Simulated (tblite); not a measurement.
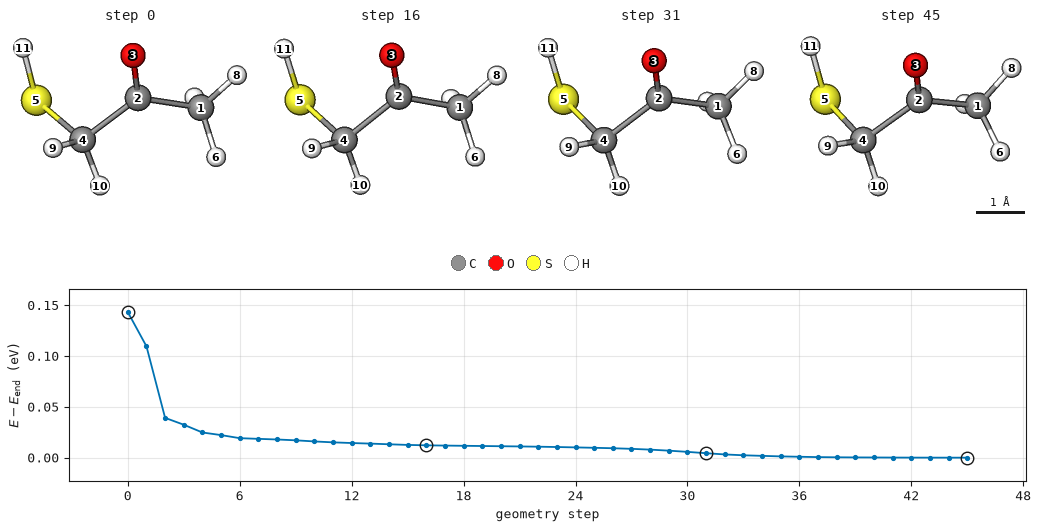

Frames of a relaxation of C3H6OS, marked on the history of the run. A ball-and-stick model, seen face on.

These are results of GFN2-xTB geometry optimisation, gas phase (tblite 0.8.0), not measurements. 

Describe the path.

The atom that moves furthest after the best rigid fit is the O atom (0.30 Å). Largest moves by element: O 0.30 Å, H 0.27 Å, S 0.20 Å, C 0.13 Å. Some distances before and after: C–O 1.248 → 1.203 Å, C–S 1.802 → 1.831 Å, C–H 1.101 → 1.089 Å, C–C 1.512 → 1.502 Å. Bond angles that change, for instance: S–C–H 111.4° → 105.4°, C–C–O 120.1° → 124.1°, C–C–H 108.1° → 111.6°. Over 45 geometry steps the energy falls by 0.143 eV. From step 0 to 16: S and H atoms move most (0.08 Å), energy −0.131 eV. From step 16 to 31: the O atom moves most (0.17 Å), energy −0.008 eV. From step 31 to 45: the O atom moves most (0.13 Å), energy −0.004 eV.

| step | E − E(0), eV |
| --- | --- |
| 0 | 0.0000 |
| 1 | -0.0337 |
| 2 | -0.1041 |
| 3 | -0.1109 |
| 4 | -0.1185 |
| 5 | -0.1211 |
| 6 | -0.1241 |
| 7 | -0.1248 |
| 8 | -0.1254 |
| 9 | -0.1262 |
| 10 | -0.1273 |
| 12 | -0.1289 |
| 14 | -0.1301 |
| 16 | -0.1311 |
| 17 | -0.1314 |
| 19 | -0.1318 |
| 21 | -0.1322 |
| 23 | -0.1328 |
| 25 | -0.1336 |
| 27 | -0.1346 |
| 28 | -0.1354 |
| 30 | -0.1376 |
| 32 | -0.1401 |
| 34 | -0.1415 |
| 36 | -0.1424 |
| 38 | -0.1429 |
| 39 | -0.1430 |
| 41 | -0.1432 |
| 43 | -0.1433 |
| 45 | -0.1433 |
